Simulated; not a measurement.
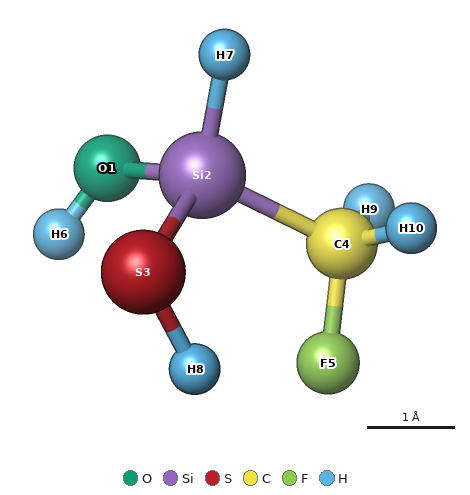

The structure (ball-and-stick view, seen at a tilt; atoms are numbered from 1 in the order of the input).

Single-point calculation of CH₅FOSSi

CH₅FOSSi, SMILES O[SiH](S)CF, set up with RKS CCSD(T)-d4/def2-SVPD.

The geometry comes from this level: PBE0-D4/def2-TZVP.

### Input
```yaml
crystal:
  periodic: [false, false, false]
  atoms:
    - {symbol: O, position_ang: [-0.477846, 1.450165, 1.236663]}
    - {symbol: Si, position_ang: [0.488053, 0.313499, 0.554374]}
    - {symbol: S, position_ang: [0.359604, -1.583876, 1.518681]}
    - {symbol: C, position_ang: [0.063247, 0.034673, -1.266994]}
    - {symbol: F, position_ang: [-1.119965, -0.697081, -1.382476]}
    - {symbol: H, position_ang: [-1.317027, 1.160423, 1.598052]}
    - {symbol: H, position_ang: [1.870301, 0.830568, 0.664307]}
    - {symbol: H, position_ang: [-0.562944, -2.025973, 0.644498]}
    - {symbol: H, position_ang: [-0.078517, 0.987074, -1.788589]}
    - {symbol: H, position_ang: [0.858194, -0.520773, -1.775518]}
basis:
  gaussian: {orbitals: def2-SVPD}
hamiltonian: {xc: {name: CCSD(T)}, dispersion: d4}
accuracy: high
scf: {lower_state_search: off}
output: {forces: true}
```

Run on 4 threads of Arm Neoverse V2, 23 GiB of memory available, shared host.

Command:
```bash
dft run in.yaml --threads 4 --pin off --events-out ev --progress --plain --max-ram 10444MiB
```

### What the program printed
```
Error: YAML parse error: error: line 16 column 19: hamiltonian.xc: no functional is named "CCSD(T)"; the names, which are not case-sensitive, are SVWN5, SPW92, PBE, PBE0, PBEsol, revPBE, revPBE0, RPBE, rPW86-PBE, HSE06, wPBEh, LC-wPBE, HISS, HF, BLYP, B3LYP, B3LYP5, BHLYP, CAM-B3LYP, r2SCAN, r2SCANh, r2SCAN0, r2SCAN50, B97, wB97, wB97X, wB97X-V, B97M-V, wB97M-V, B2PLYP, B2GP-PLYP, PBE0-DH, PBE-QIDH
  --> <input>:16:19
   |
14 | basis:
15 |   gaussian: {orbitals: def2-SVPD}
16 | hamiltonian: {xc: {name: CCSD(T)}, dispersion: d4}
   |                   ^ hamiltonian.xc: no functional is named "CCSD(T)"; the names, which are not case-sensitive, are SVWN5, SPW92, PBE, PBE0, PBEsol, revPBE, revPBE0, RPBE, rPW86-PBE, HSE06, wPBEh, LC-wPBE, HISS, HF, BLYP, B3LYP, B3LYP5, BHLYP, CAM-B3LYP, r2SCAN, r2SCANh, r2SCAN0, r2SCAN50, B97, wB97, wB97X, wB97X-V, B97M-V, wB97M-V, B2PLYP, B2GP-PLYP, PBE0-DH, PBE-QIDH
17 | accuracy: high
18 | scf: {lower_state_search: off}
   |
```

### What the run reported

```tsv
quantity	value
outcome	refused by the program
```

### What went wrong

This input holds a deliberate fault: method. The program refused the input: “YAML parse error: error: line 16 column 19: hamiltonian.xc: no functional is named "CCSD(T)" …”

Timing: the run behind this (10 atoms in its input) lasted 0.05 s of wall time on 4 threads of Arm Neoverse V2. The machine was shared, so the time is rough. The program was a development build.
